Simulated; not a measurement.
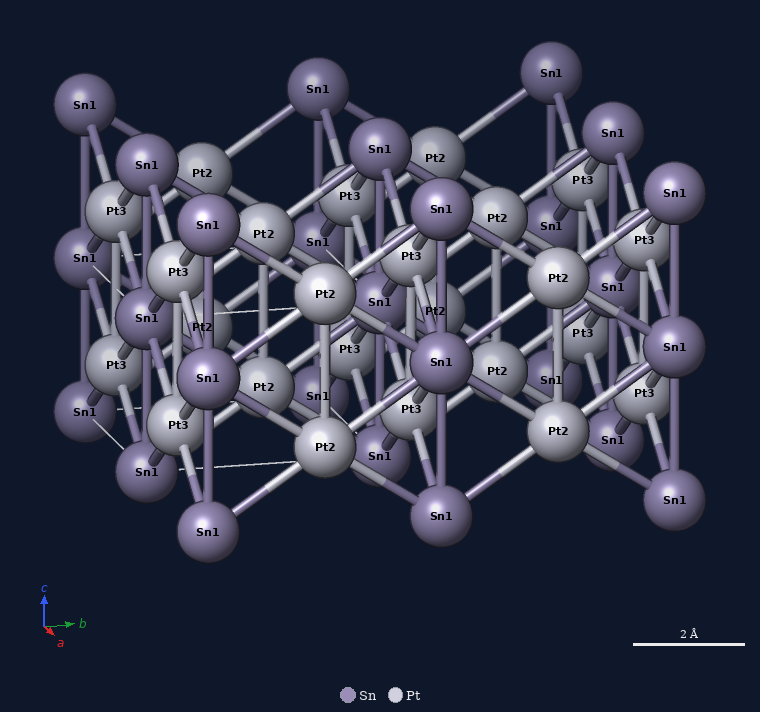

**Figure 1.** The structure as given in the input (ball-and-stick view of the cell of the calculation, repeated 2 × 2 × 2, seen slightly off an axis; atoms are numbered from 1 in the order of the input).

## Single-point calculation, with input and output: SnPt₂

The run: single-point calculation of SnPt₂ (P4/mmm, 3 atoms in the cell). Method and program: DFT PBE, scalar-relativistic, plane waves, PAW, no spin polarisation.

The structure was made by swapping elements on the sites of another compound; it need not be a known phase. It belongs to a series of runs on one base structure; here: Hg2Rh type (P4/mmm, No. 123). Figures and captions count atoms from 1; the log counts them from 0 in places.

### Input
```yaml
crystal:
  lattice:
    - [4.3749186934, 0.0, 0.0]
    - [0.0, 4.3749186934, 0.0]
    - [0.0, 0.0, 2.8820053269]
  atoms:
    - { symbol: Sn, position: [0.0, 0.0, 0.0] }
    - { symbol: Pt, position: [0.0, 0.5, 0.5] }
    - { symbol: Pt, position: [0.5, 0.0, 0.5] }
basis:
  ecutwfc: 420
kpoints:
  mp_grid: { grid: [4, 4, 6] }
hamiltonian:
  xc: pbe
scf:
  occupations: { method: gaussian, width: 0.1 }
  lower_state_search: "off"
output:
  forces: true
  stress: true
  eigenvalues: true
```

Machine: 1 thread of Arm Neoverse V1, 112 GiB of memory available, shared host.

Run as:
```bash
dft run input.yaml --threads 1 --pin off --max-ram 2560MiB --backend cpu --events-out ev --progress --plain --runs-dir out
```

### The program's output
```
Engine: dft, aarch64-unknown-linux-gnu
Pseudopotentials: kind: paw
Pseudopotential: Sn, paw, valence charge 14, recommended cutoff 420 eV (normal), Sn.paw
Pseudopotential: Pt, paw, valence charge 18, recommended cutoff 420 eV (normal), Pt.paw
Functional definition: PBE
  parameter kappa = 0.804
  parameter beta = 0.06672455060314922
  exchange = pbe_x(kappa = kappa, mu = beta*pi^2/3)
  correlation = pbe_c(beta = beta)
Crystal: 3 atoms, lattice volume = 55.161 Å³
Basis set: ecut = 420 eV, 1073 PW (Γ), exchange–correlation on 60×60×40 points (8 copies of the dense FFT grid, shifted against one another)
Bands: 30, of which v1, the nominal top of the filled ones, is band 25 counted from 1 (24 counted from 0)
Symmetry: 16 space group operations
Space group: P4/mmm (ITA 123), of the structure as read, at distance tolerance 3.8e-5 Å
k-points: 24 of 96
Non-local potential: Sn, projectors of the file, l = 0: 2, l = 1: 2, l = 2: 2, l = 3: 2
Non-local potential: Pt, projectors of the file, l = 0: 3, l = 1: 2, l = 2: 2, l = 3: 1
PAW form: soft (Blöchl's): semilocal exchange-correlation on the pseudo side does not see the compensation charge
PAW one-centre angular grid: Sn, 590 points (default); XC on 64 Gauss nodes
PAW one-centre angular grid: Pt, 590 points (default); XC on 64 Gauss nodes
Initial density: superposition of atomic densities (neutral atoms: chi_scale 0, normalization atom), corrected by the library's trained network
Initial wavefunctions: pseudopotential atomic-orbital guess
Functional: x = pbe(κ = 0.804, μ = 0.2195149727645171), c = pbe(β = 0.06672455060314922)
SCF iter   1: F=—  HF=-31069.761416 eV  |F-HF|=—  |Δ(HF+E_count)|=         —  Δρ=8.46e-3  dr2=4.52e-2  ethr=1.77e-3  ⟨swp⟩=6.0  Hψ=2946  notcnv=0
preconditioner: auto → LDOS  [metal: Δε(μ)=0.021 eV  Ē_g=13.885 eV  σ=0.100 eV  W_gap=0.12  n_scr=18 (ndim 8)  ℏωp=29.2 eV  f_vac=0.035  D(μ)=3.42/eV (n_scr^D=38)  β→1.0]
SCF iter   2: F=—  HF=-31069.752203 eV  |F-HF|=—  |Δ(HF+E_count)|=   9.21e-3  Δρ=3.07e-3  dr2=3.08e-3  ethr=9.05e-5  ⟨swp⟩=2.0  Hψ=1190  notcnv=0
SCF iter   3: F=—  HF=-31069.752043 eV  |F-HF|=—  |Δ(HF+E_count)|=   1.60e-4  Δρ=1.34e-3  dr2=1.22e-3  ethr=6.16e-6  ⟨swp⟩=2.0  Hψ=1276  notcnv=0
SCF iter   4: F=—  HF=-31069.751839 eV  |F-HF|=—  |Δ(HF+E_count)|=   2.04e-4  Δρ=5.67e-4  dr2=2.43e-4  ethr=2.45e-6  ⟨swp⟩=2.3  Hψ=1129  notcnv=0
SCF iter   5: F=—  HF=-31069.751782 eV  |F-HF|=—  |Δ(HF+E_count)|=   5.65e-5  Δρ=1.15e-4  dr2=8.12e-6  ethr=4.86e-7  ⟨swp⟩=2.3  Hψ=1017  notcnv=0
SCF iter   6: F=—  HF=-31069.751752 eV  |F-HF|=—  |Δ(HF+E_count)|=   3.04e-5  Δρ=2.55e-5  dr2=2.93e-7  ethr=1.62e-8  ⟨swp⟩=2.2  Hψ=1084  notcnv=0
SCF iter   7: F=-31069.751752 eV  HF=-31069.751752 eV  |F-HF|=4.91e-10  |Δ(HF+E_count)|=   9.90e-8  Δρ=4.88e-6  dr2=6.59e-9  ethr=2.00e-10  ⟨swp⟩=7.5  Hψ=3050  notcnv=0
SCF 1 converged in 7 iterations: F = -31069.751752 eV  dr2 = 6.59e-9
  greatest PAW one-centre occupation: 1.000 electrons in one spin orbital (limit 2), on the Pt atom at site 2 (counted from 0), in its partial waves of l = 0
```

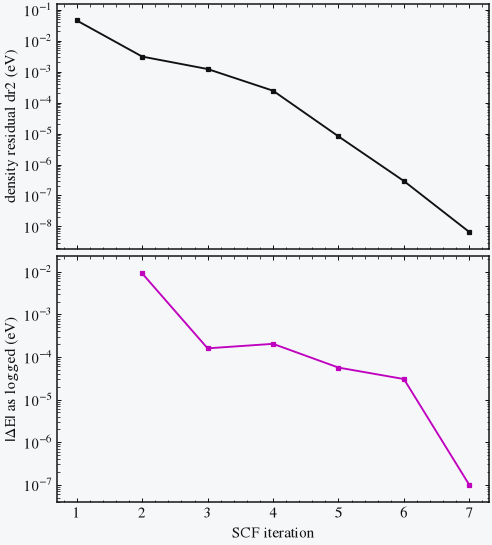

**Figure 2.** Convergence of the self-consistent field: density residual dr2 and size of the energy change against the SCF iteration. The residual falls at every step.

```
SCF converged after 7 iterations
Free energy (F): -31069.751752 eV
Harris-Foulkes:  -31069.751752 eV  (|F-HF|=4.91e-10)
Internal energy: -31069.734420 eV  (E = F + TS)
E sigma→0 (E₀):  -31069.743086 eV
Entropy (-TS):   -0.017332 eV (-5.777 meV/atom)
Fermi energy:    17.824539 eV
--- Per-component energies (eV) ---
  E_band       = -443.310110
  E_kinetic    = 1474.042191
  E_local      = -4609.722496  (includes V_loc(G=0)·N_el)
  E_nonlocal   = 370.836221
  E_hartree    = 1984.662265
  E_xc         = -907.956706
  E_vxc        = -704.684725  (∫ρ·V_xc dr)
  E_paw        = -23051.453409  (= ΣΔE_a)
  E_vpaw       = -943.106501  (= ΣTr[D̂ρ^β])
  E_aug_tail   = 0.000406  (compensation charges beyond the density's cutoff)
  E_ewald      = -6330.142892
  E_smearing   = -0.017332  (= −TS)
  E_closure    = 0.000000  (closes the sum)
  Σ components = -31069.751752   (vs F -31069.751752, Δ=0.00e0)
--- Forces (eV/Å), atoms counted from 1 ---
  atom   1  Sn    -0.00000000     0.00000000     0.00000000
  atom   2  Pt     0.00000000    -0.00000000     0.00000000
  atom   3  Pt    -0.00000000    -0.00000000     0.00000000
  max |Σ_I F_I| component: 5.76e-29 eV/Å
--- Stress (GPa, compression-positive) ---
       14.328644       0.000000       0.000000
        0.000000      14.328644       0.000000
        0.000000       0.000000      28.416018
  P = ⅓ Tr σ = 19.0244 GPa (190.244 kbar)
--- Band table (eV; the first three rows and the last of 24) ---
  k-point 0: bands = ["-80.4120", "-80.4078", "-34.9716", "-34.9716", "-34.6358", "-34.6248", "-34.3870", "-34.3870", "-4.3465", "-3.9683", "-3.9093", "-3.9093", "-3.8281", "5.3688", "12.3791", "12.8929", "13.1034", "13.5237", "15.3522", "15.3522", "15.5123", "15.5123", "15.8216", "16.5184", "16.5184", "16.9192", "20.3506", "22.6664", "24.3420", "25.3149"]
  k-point 1: bands = ["-80.4104", "-80.4062", "-34.9681", "-34.9681", "-34.6787", "-34.6669", "-34.3834", "-34.3834", "-4.1880", "-3.9569", "-3.9569", "-3.9452", "-3.8170", "5.9255", "12.7872", "13.1831", "13.5115", "13.5115", "13.7136", "13.7748", "15.8162", "15.9810", "15.9810", "16.9526", "17.8178", "17.8178", "20.4613", "20.7337", "23.6393", "26.3671"]
  k-point 2: bands = ["-80.4072", "-80.4030", "-34.9611", "-34.9611", "-34.7638", "-34.7502", "-34.3762", "-34.3762", "-4.0505", "-4.0505", "-3.8999", "-3.8656", "-3.7948", "7.5069", "12.2334", "12.2334", "12.8315", "13.3508", "14.0621", "15.1256", "15.1256", "15.6928", "16.1425", "17.0202", "18.4823", "20.4797", "20.4797", "20.9718", "23.2108", "27.0640"]
  k-point 23: bands = ["-80.4035", "-80.4035", "-34.9957", "-34.9126", "-34.7973", "-34.7973", "-34.4127", "-34.3370", "-4.1866", "-4.1866", "-3.9351", "-3.7971", "-3.7052", "8.9599", "13.0802", "13.3297", "13.3889", "13.3889", "14.4816", "15.3059", "15.3059", "15.4015", "16.5421", "16.5421", "17.3510", "17.3510", "20.8835", "20.9677", "21.4346", "21.4346"]
```

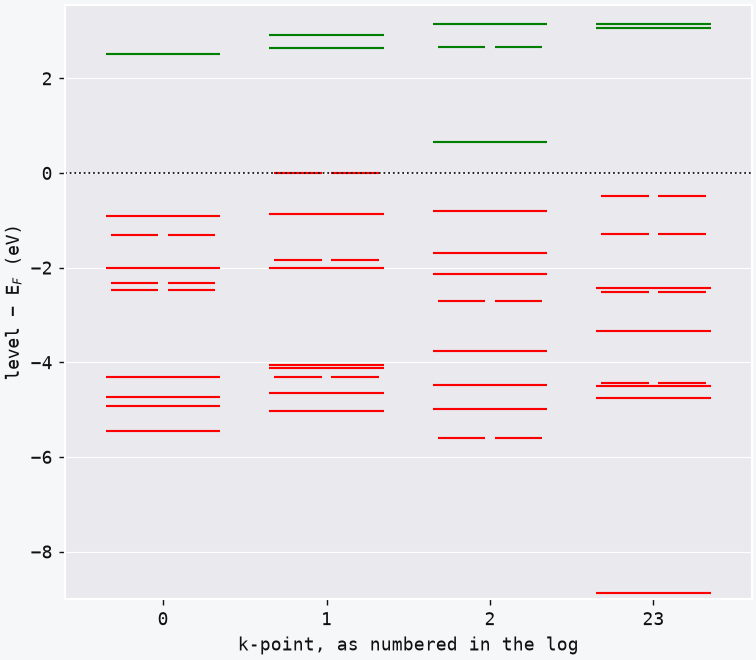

**Figure 3.** Kohn–Sham levels near the Fermi level (dotted) at the few k-points that the log prints; levels within 0.02 eV of each other stand side by side. The system is metallic on the full mesh.

### Key numbers

```csv
quantity,value
outcome,converged
space group (tolerance 0.01 Å),P4/mmm (123)
electrons treated,50
free energy,−31069.7518 eV
Fermi energy,17.825 eV
gap on the k-point mesh,none (metallic)
pressure,19.02 GPa
largest force (length of the vector),under 0.001 eV/Å
wall time,2.5 s
peak memory,0.33 GiB
```

### Remarks

Spin–orbit coupling is left out, which matters for Pt.
